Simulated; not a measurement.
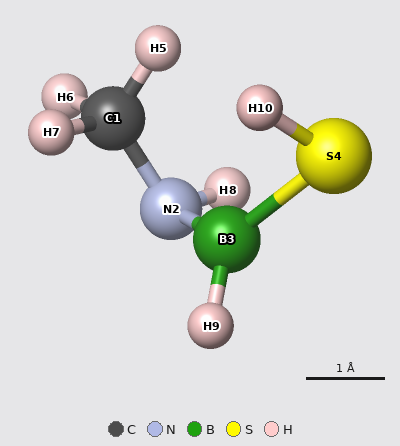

Fig. 1: The starting structure (ball-and-stick view, seen at a tilt; atoms are numbered from 1 in the order of the input).

## Geometry relaxation of CH6BNS

- system: CH6BNS
- method: RKS PBE0-D4/def2-SVP

It belongs to a series of runs on one base structure; here: end point A relaxed. Figures and captions count atoms from 1; the log counts them from 0 in places.

### The input
```yaml
crystal:
  periodic: [false, false, false]
  atoms:
    - { symbol: C, position_ang: [-1.0259, 0.4537, -0.4151] }
    - { symbol: "N", position_ang: [-0.7015, -0.3995, 0.6657] }
    - { symbol: B, position_ang: [0.7797, -0.3425, 0.8903] }
    - { symbol: S, position_ang: [2.0934, -0.9619, -0.4051] }
    - { symbol: H, position_ang: [-0.6014, 0.1778, -1.4031] }
    - { symbol: H, position_ang: [-2.1766, 0.484, -0.5597] }
    - { symbol: H, position_ang: [-0.7632, 1.5502, -0.1869] }
    - { symbol: H, position_ang: [-0.8975, -1.3579, 0.3777] }
    - { symbol: H, position_ang: [1.23, 0.0372, 1.9907] }
    - { symbol: H, position_ang: [2.146, 0.3077, -0.9516] }
basis:
  gaussian: { orbitals: def2-SVP }
hamiltonian:
  xc: pbe0
  dispersion: d4
relax:
  f_tol: 0.02
  max_steps: 50
```

Machine: 2 threads of Intel Xeon (Emerald Rapids), 16 GiB of memory available, shared host.

Command:
```bash
dft run input.yaml --threads 2 --pin off --max-ram 3072MiB --backend cpu --events-out ev --progress --plain --runs-dir out
```

### Output
```
The last accepted step is kept in [file] (removed where the run ends without a failure and the disk answers)
Engine: dft, x86_64-unknown-linux-gnu
Functional definition: PBE0
  parameter a = 0.25
  parameter kappa = 0.804
  parameter beta = 0.06672455060314922
  exchange = (1 - a)*pbe_x(kappa = kappa, mu = beta*pi^2/3) + a*exact_x
  correlation = pbe_c(beta = beta)
996 factors; integrals over basis functions are off by at most 4.6e-4 eV
mean field evaluation 1: about -14117.8173 eV, gradient 4.6e1 eV
mean field evaluation 2: about -14113.1959 eV, gradient 6.4e1 eV
mean field evaluation 4: about -14122.5411 eV, gradient 2.2e0 eV
mean field evaluation 8: about -14122.5922 eV, gradient 1.3e-1 eV
mean field evaluation 16: about -14122.5923 eV, gradient 4.4e-5 eV
mean field -14122.59228537 eV, -518.9956938504 hartree, gradient 4.4e-5 eV, S^2 0.000000; 0 other end points of the search recorded, 0 dependent functions left out
the calculation of the forces begins
reference -14122.59230925 eV, -518.9956947281 hartree; 20, 20 occupied and 70, 70 virtual orbitals, 996 factors
relax step   1: F+E_penalty+E_count = -14122.74601979 eV  Δ(F+E_penalty+E_count) = +0.000e0 eV  max|allowed force component| = 2.397e0 eV/Å  Δτ_max = 0.0000 Å  (27 SCF iters, accepted)
these checks for a lower state are left out or cut short: starts, cluster_reference, orbital_swaps, neighbouring_geometries, increment
996 factors; integrals over basis functions are off by at most 3.8e-4 eV
mean field -14122.83425162 eV, -519.0045859463 hartree, gradient 1.3e-5 eV, S^2 0.000000; 0 other end points of the search recorded, 0 dependent functions left out
[... from here on the field's lines of each further geometry are left out, up to the last ...]
relax step   2: F+E_penalty+E_count = -14122.98942450 eV  Δ(F+E_penalty+E_count) = -2.434e-1 eV  max|allowed force component| = 1.001e0 eV/Å  Δτ_max = 0.1098 Å  (30 SCF iters, accepted)
relax step   3: F+E_penalty+E_count = -14123.13186024 eV  Δ(F+E_penalty+E_count) = -1.424e-1 eV  max|allowed force component| = 4.375e-1 eV/Å  Δτ_max = 0.1325 Å  (30 SCF iters, accepted)
relax step   4: F+E_penalty+E_count = -14123.31348429 eV  Δ(F+E_penalty+E_count) = -1.816e-1 eV  max|allowed force component| = 7.117e-1 eV/Å  Δτ_max = 0.1958 Å  (29 SCF iters, accepted)
relax step   5: F+E_penalty+E_count = -14123.51499928 eV  Δ(F+E_penalty+E_count) = -2.015e-1 eV  max|allowed force component| = 1.079e0 eV/Å  Δτ_max = 0.1957 Å  (29 SCF iters, accepted)
relax step   6: F+E_penalty+E_count = -14123.76124559 eV  Δ(F+E_penalty+E_count) = -2.462e-1 eV  max|allowed force component| = 1.152e0 eV/Å  Δτ_max = 0.1958 Å  (28 SCF iters, accepted)
relax step   7: F+E_penalty+E_count = -14123.95729806 eV  Δ(F+E_penalty+E_count) = -1.961e-1 eV  max|allowed force component| = 9.035e-1 eV/Å  Δτ_max = 0.1956 Å  (28 SCF iters, accepted)
relax step   8: F+E_penalty+E_count = -14124.18433353 eV  Δ(F+E_penalty+E_count) = -2.270e-1 eV  max|allowed force component| = 6.188e-1 eV/Å  Δτ_max = 0.1952 Å  (28 SCF iters, accepted)
relax step   9: F+E_penalty+E_count = -14124.35013437 eV  Δ(F+E_penalty+E_count) = -1.658e-1 eV  max|allowed force component| = 5.315e-1 eV/Å  Δτ_max = 0.1953 Å  (28 SCF iters, accepted)
relax step  10: F+E_penalty+E_count = -14124.48222431 eV  Δ(F+E_penalty+E_count) = -1.321e-1 eV  max|allowed force component| = 5.955e-1 eV/Å  Δτ_max = 0.1951 Å  (28 SCF iters, accepted)
relax step  11: F+E_penalty+E_count = -14124.59567089 eV  Δ(F+E_penalty+E_count) = -1.134e-1 eV  max|allowed force component| = 6.483e-1 eV/Å  Δτ_max = 0.2000 Å  (28 SCF iters, accepted)
relax step  12: F+E_penalty+E_count = -14124.69200090 eV  Δ(F+E_penalty+E_count) = -9.633e-2 eV  max|allowed force component| = 5.204e-1 eV/Å  Δτ_max = 0.2000 Å  (27 SCF iters, accepted)
relax step  13: F+E_penalty+E_count = -14124.76715439 eV  Δ(F+E_penalty+E_count) = -7.515e-2 eV  max|allowed force component| = 3.350e-1 eV/Å  Δτ_max = 0.2000 Å  (28 SCF iters, accepted)
relax step  14: F+E_penalty+E_count = -14124.81856062 eV  Δ(F+E_penalty+E_count) = -5.141e-2 eV  max|allowed force component| = 1.582e-1 eV/Å  Δτ_max = 0.2000 Å  (28 SCF iters, accepted)
relax step  15: F+E_penalty+E_count = -14124.84307905 eV  Δ(F+E_penalty+E_count) = -2.452e-2 eV  max|allowed force component| = 7.156e-2 eV/Å  Δτ_max = 0.2000 Å  (28 SCF iters, accepted)
relax step  16: F+E_penalty+E_count = -14124.84035090 eV  Δ(F+E_penalty+E_count) = +2.728e-3 eV  max|allowed force component| = 1.738e-1 eV/Å  Δτ_max = 0.0702 Å  (29 SCF iters, rejected (line search))
relax step  17: F+E_penalty+E_count = -14124.84543581 eV  Δ(F+E_penalty+E_count) = -2.357e-3 eV  max|allowed force component| = 2.433e-2 eV/Å  Δτ_max = 0.0350 Å  (29 SCF iters, accepted)
relax step  18: F+E_penalty+E_count = -14124.84079222 eV  Δ(F+E_penalty+E_count) = +4.644e-3 eV  max|allowed force component| = 2.672e-1 eV/Å  Δτ_max = 0.1000 Å  (27 SCF iters, rejected (line search))
relax step  19: F+E_penalty+E_count = -14124.84649518 eV  Δ(F+E_penalty+E_count) = -1.059e-3 eV  max|allowed force component| = 8.877e-2 eV/Å  Δτ_max = 0.0488 Å  (29 SCF iters, accepted)
the calculation of the forces begins
reference -14124.70464028 eV, -519.0733214614 hartree; 20, 20 occupied and 70, 70 virtual orbitals, 996 factors
relax step  20: F+E_penalty+E_count = -14124.84714922 eV  Δ(F+E_penalty+E_count) = -6.540e-4 eV  max|allowed force component| = 3.730e-3 eV/Å  Δτ_max = 0.0166 Å  (30 SCF iters, accepted)
996 factors; integrals over basis functions are off by at most 5.0e-4 eV
mean field evaluation 160: about -14124.7046 eV, gradient 1.3e-1 eV
```

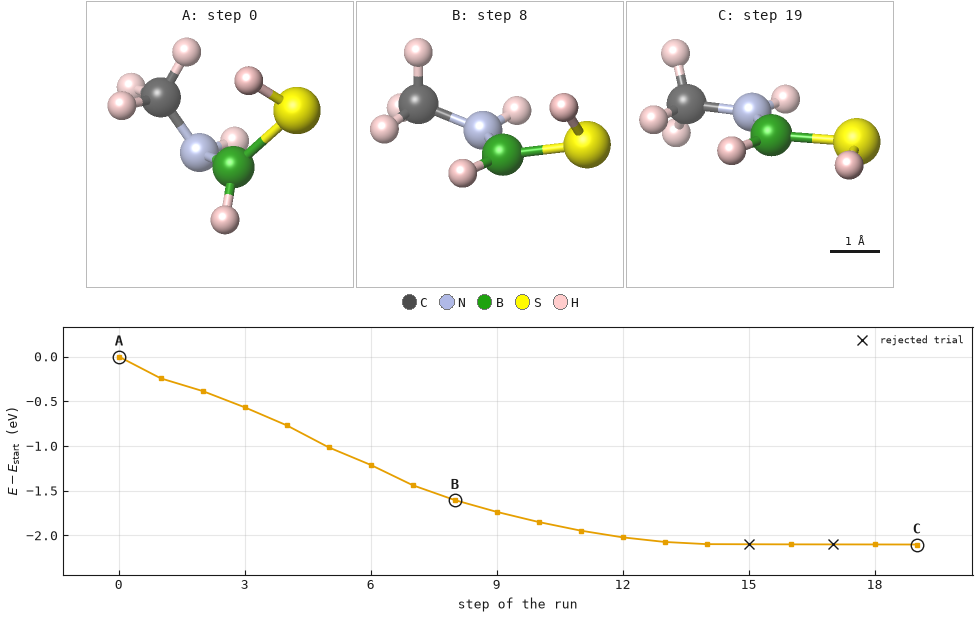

Fig. 2: Frames of the relaxation (ball-and-stick view, seen at a tilt) above the curves, on which the letters mark them (the first geometry is step 0 here and step 1 in the log).

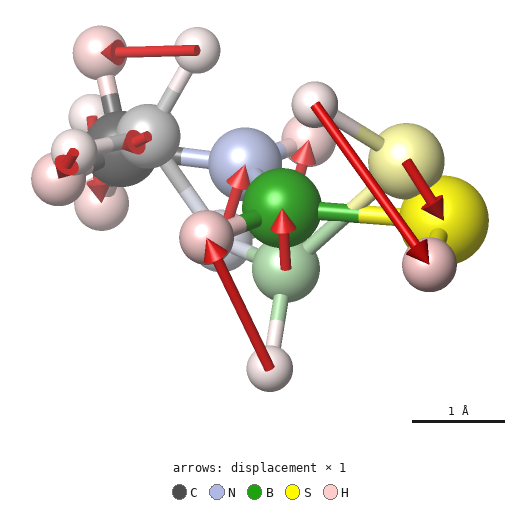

Fig. 3: Start (faint) and end (solid) with the displacements as red arrows, at true length (ball-and-stick view, seen at a tilt). The two geometries are laid on each other by the best rigid fit. The largest move after the best rigid fit is that of H10, 2.19 Å. Largest moves by element: H 2.19 Å, N 0.94 Å, S 0.78 Å, B 0.72 Å, C 0.45 Å. Distances before and after: B3–S4 1.946 → 1.822 Å, N2–B3 1.499 → 1.394 Å, C1–H6 1.160 → 1.104 Å, C1–H7 1.150 → 1.098 Å. Among the angles that change: C1–N2–B3 108.5° → 126.2°, B3–N2–H8 105.5° → 119.6°, B3–S4–H10 89.8° → 96.2°. The energy falls by 2.101 eV in 19 geometry steps. Largest force component: 2.4 eV/Å at the start, 0.0037 eV/Å at the end. The line search rejected the trial steps at points 15, 17 (counted from 0) and went back. (Atoms are counted from 1 in the order of the input.)

```
mean field -14124.70461496 eV, -519.0733205310 hartree, gradient 7.8e-6 eV, S^2 0.000000; 1 other end points of the search recorded, 0 dependent functions left out
the calculation of the forces begins
reference -14124.70464028 eV, -519.0733214614 hartree; 20, 20 occupied and 70, 70 virtual orbitals, 996 factors
Total energy: -14124.84717454 eV, -519.0785594989 hartree
Atom 0 at    -1.428977     0.578955    -0.190527 Å, force     0.001588    -0.001835     0.000148 eV/Å
Atom 1 at    -0.348131    -0.372767    -0.231145 Å, force    -0.000027     0.003730     0.000940 eV/Å
Atom 2 at     0.956003    -0.157624     0.211657 Å, force    -0.002231     0.000515    -0.001071 eV/Å
Atom 3 at     2.192749    -1.488426     0.071335 Å, force     0.001409    -0.001799     0.000206 eV/Å
Atom 4 at    -1.808523     0.818407    -1.199024 Å, force    -0.001522    -0.000174    -0.000339 eV/Å
Atom 5 at    -2.280127     0.212859     0.409170 Å, force    -0.000312     0.000650     0.001938 eV/Å
Atom 6 at    -1.075582     1.513799     0.265074 Å, force    -0.000194     0.000256    -0.001418 eV/Å
Atom 7 at    -0.599937    -1.271058    -0.629891 Å, force     0.001058     0.000142    -0.001427 eV/Å
Atom 8 at     1.260958     0.910457     0.686262 Å, force    -0.000848    -0.001553     0.000182 eV/Å
Atom 9 at     3.214568    -0.795802     0.609989 Å, force     0.001080     0.000068     0.000839 eV/Å
Dipole moment:    -0.333363     0.144186    -0.041308 e Å
```

### Trajectory as extended XYZ (Å, eV, eV/Å), 10 of the 20 frames kept, from step=1 to step=20
```
10
Properties=species:S:1:pos:R:3:forces:R:3 step=1 energy=-14122.74602
C    -1.0259    0.4537   -0.4151   -2.3621   2.2587  -1.1204
N    -0.7015   -0.3995    0.6657    2.3974  -0.7248   0.8876
B     0.7797   -0.3425    0.8903   -0.3118  -0.3996   0.5302
S     2.0934   -0.9619   -0.4051   -0.7508   0.9830   0.2721
H    -0.6014    0.1778   -1.4031    0.1438   0.1188   0.0886
H    -2.1766    0.4840   -0.5597    1.5135  -0.0220   0.1393
H    -0.7632    1.5502   -0.1869   -0.1359  -1.3270  -0.2792
H    -0.8975   -1.3579    0.3777   -0.1804  -0.1653   0.0025
H     1.2300    0.0372    1.9907   -0.2793  -0.0491  -0.8098
H     2.1460    0.3077   -0.9516   -0.0344  -0.6727   0.2890
10
Properties=species:S:1:pos:R:3:forces:R:3 step=3 energy=-14123.13186
C    -1.0771    0.5000   -0.4039    0.4352  -0.1735   0.1763
N    -0.6058   -0.4665    0.5994    0.0166  -0.1380  -0.2284
B     0.8029   -0.3501    0.9011   -0.1714   0.0404  -0.1116
S     2.0492   -1.0680   -0.3164    0.1433  -0.4375   0.2624
H    -0.6149    0.3623   -1.4082   -0.0844  -0.0937   0.1943
H    -2.1586    0.4634   -0.5184   -0.4240  -0.1095   0.0093
H    -0.8281    1.5181   -0.0957    0.0490   0.2889   0.2140
H    -0.7939   -1.4128    0.2514    0.0826   0.2694  -0.2020
H     1.2097    0.2505    1.8794   -0.0685   0.1750  -0.2932
H     2.0996    0.1519   -0.8857    0.0215   0.1784  -0.0211
10
Properties=species:S:1:pos:R:3:forces:R:3 step=5 energy=-14123.51500
C    -1.1433    0.5454   -0.3407    0.5827  -0.7540   0.5283
N    -0.5618   -0.5433    0.5079    0.0787   0.2051  -1.0786
B     0.8080   -0.3300    0.8404   -0.1240   0.0162  -0.0571
S     2.1164   -1.2504   -0.1537   -0.0575  -0.2279   0.4746
H    -0.6928    0.5260   -1.3613   -0.2422   0.0130   0.2931
H    -2.2234    0.4316   -0.4249   -0.3577  -0.0048  -0.0319
H    -0.9252    1.5313    0.0853    0.0009   0.0633   0.2013
H    -0.6779   -1.4418    0.0078    0.0594   0.6534   0.1979
H     1.1531    0.5440    1.6280   -0.1526  -0.0630  -0.4476
H     2.2300   -0.0640   -0.7860    0.2125   0.0987  -0.0801
10
Properties=species:S:1:pos:R:3:forces:R:3 step=7 energy=-14123.95730
C    -1.2311    0.5689   -0.2791    0.0292  -0.5799   0.4154
N    -0.5099   -0.5571    0.3590    0.0867   0.4532  -0.9035
B     0.8149   -0.3090    0.7463    0.4543  -0.0040  -0.2525
S     2.2263   -1.3969    0.0640   -0.4882   0.7240   0.2500
H    -0.8830    0.6763   -1.3258   -0.1713   0.1059   0.1416
H    -2.3234    0.4119   -0.2935    0.0975  -0.0117   0.0808
H    -1.0157    1.5127    0.2488   -0.0201  -0.1723   0.0064
H    -0.6190   -1.4208   -0.1815   -0.0697   0.2785   0.1872
H     1.0865    0.7356    1.3287   -0.0319  -0.2998  -0.2515
H     2.5373   -0.2728   -0.6640    0.1133  -0.4940   0.3261
10
Properties=species:S:1:pos:R:3:forces:R:3 step=9 energy=-14124.35013
C    -1.3149    0.5773   -0.2477    0.1555  -0.3331  -0.0190
N    -0.4294   -0.5091    0.1657   -0.1318   0.5177  -0.1559
B     0.8622   -0.2707    0.6310   -0.1221   0.1215  -0.4559
S     2.2262   -1.4611    0.2533    0.2654   0.2900  -0.1989
H    -1.1246    0.8196   -1.3161   -0.1883   0.0170   0.2472
H    -2.3880    0.3411   -0.1370    0.1373  -0.0736   0.0805
H    -1.0912    1.4784    0.3400   -0.0226  -0.0400   0.0241
H    -0.5993   -1.3873   -0.3110   -0.0401  -0.0537  -0.0657
H     1.1179    0.8122    1.0956    0.0413   0.0857   0.0472
H     2.8242   -0.4518   -0.4709   -0.0946  -0.5315   0.4964
10
Properties=species:S:1:pos:R:3:forces:R:3 step=12 energy=-14124.69200
C    -1.3962    0.5820   -0.2098   -0.0232  -0.0469  -0.0613
N    -0.3928   -0.4379   -0.0062   -0.1119   0.0242  -0.1475
B     0.9179   -0.1970    0.3842    0.1266  -0.1735   0.0476
S     2.1804   -1.5377    0.2828    0.0860   0.5204  -0.1693
H    -1.3952    0.9376   -1.2591   -0.0970  -0.0255   0.1058
H    -2.4138    0.2233    0.0244    0.1119   0.0058   0.0394
H    -1.1790    1.4473    0.4309   -0.0220  -0.0039   0.0141
H    -0.6156   -1.3390   -0.4171   -0.0388   0.0246   0.0074
H     1.2251    0.8998    0.7873    0.0626   0.0360  -0.0988
H     3.1521   -0.6297   -0.0146   -0.0942  -0.3612   0.2626
10
Properties=species:S:1:pos:R:3:forces:R:3 step=14 energy=-14124.81856
C    -1.4243    0.5804   -0.1921   -0.0397   0.0177  -0.0698
N    -0.3731   -0.4051   -0.1295   -0.0563  -0.0015  -0.0340
B     0.9433   -0.1706    0.2586    0.1068  -0.0452   0.0067
S     2.1719   -1.5234    0.1942    0.0256   0.1582  -0.0512
H    -1.6030    0.9285   -1.2282   -0.0302  -0.0337   0.0861
H    -2.3804    0.1907    0.1993    0.0793   0.0108   0.0092
H    -1.1459    1.4573    0.4091   -0.0018  -0.0165  -0.0159
H    -0.6260   -1.3107   -0.5109   -0.0071   0.0079   0.0144
H     1.2706    0.9272    0.6428    0.0040   0.0014  -0.0220
H     3.2499   -0.7254    0.3595   -0.0807  -0.0990   0.0764
10
Properties=species:S:1:pos:R:3:forces:R:3 step=16 energy=-14124.84035 accepted=F
C    -1.4315    0.5760   -0.1960    0.0657   0.1333   0.0083
N    -0.3512   -0.3767   -0.2290   -0.1714  -0.1221   0.1456
B     0.9474   -0.1617    0.2284    0.1738   0.0506  -0.1702
S     2.1985   -1.4760    0.0571   -0.0064  -0.0591   0.0405
H    -1.7824    0.8386   -1.2095   -0.0108  -0.0089   0.0089
H    -2.3037    0.2180    0.3783    0.0495  -0.0652  -0.0013
H    -1.0754    1.4981    0.2842   -0.0420   0.0202  -0.0268
H    -0.6164   -1.2888   -0.5894    0.0760   0.0608  -0.0382
H     1.2723    0.9092    0.6850   -0.0924  -0.0144   0.0302
H     3.2254   -0.7877    0.5940   -0.0420   0.0047   0.0030
10
Properties=species:S:1:pos:R:3:forces:R:3 step=18 energy=-14124.84079 accepted=F
C    -1.4340    0.5713   -0.1932    0.1309   0.2672  -0.0049
N    -0.3530   -0.3761   -0.2310   -0.0525  -0.1605   0.0217
B     0.9487   -0.1562    0.2169    0.1316   0.0286   0.0141
S     2.2097   -1.4569    0.0171    0.0018  -0.0620   0.0238
H    -1.8226    0.7906   -1.2015   -0.0411  -0.0013  -0.0227
H    -2.2804    0.2472    0.4332   -0.0154  -0.1245   0.0329
H    -1.0545    1.5130    0.2270   -0.0696   0.0376  -0.0050
H    -0.6054   -1.2750   -0.6313    0.0700   0.0384   0.0104
H     1.2617    0.8976    0.7249   -0.1046  -0.0392  -0.0435
H     3.2129   -0.8068    0.6408   -0.0510   0.0156  -0.0268
10
Properties=species:S:1:pos:R:3:forces:R:3 step=20 energy=-14124.84715
C    -1.4290    0.5790   -0.1905    0.0016  -0.0018   0.0001
N    -0.3481   -0.3728   -0.2311    0.0000   0.0037   0.0009
B     0.9560   -0.1576    0.2117   -0.0022   0.0005  -0.0011
S     2.1927   -1.4884    0.0713    0.0014  -0.0018   0.0002
H    -1.8085    0.8184   -1.1990   -0.0015  -0.0002  -0.0003
H    -2.2801    0.2129    0.4092   -0.0003   0.0006   0.0019
H    -1.0756    1.5138    0.2651   -0.0002   0.0003  -0.0014
H    -0.5999   -1.2711   -0.6299    0.0011   0.0001  -0.0014
H     1.2610    0.9105    0.6863   -0.0008  -0.0016   0.0002
H     3.2146   -0.7958    0.6100    0.0011   0.0001   0.0008
```

### Summary

| quantity | value |
| --- | --- |
| outcome | converged |
| total energy | −14124.8472 eV |
| mean-field energy | −14124.7046 eV |
| largest force (length of the vector) at the end | 0.004 eV/Å |
| wall time | 27 s (CPU time 51 s) |
| peak memory | 0.22 GiB |
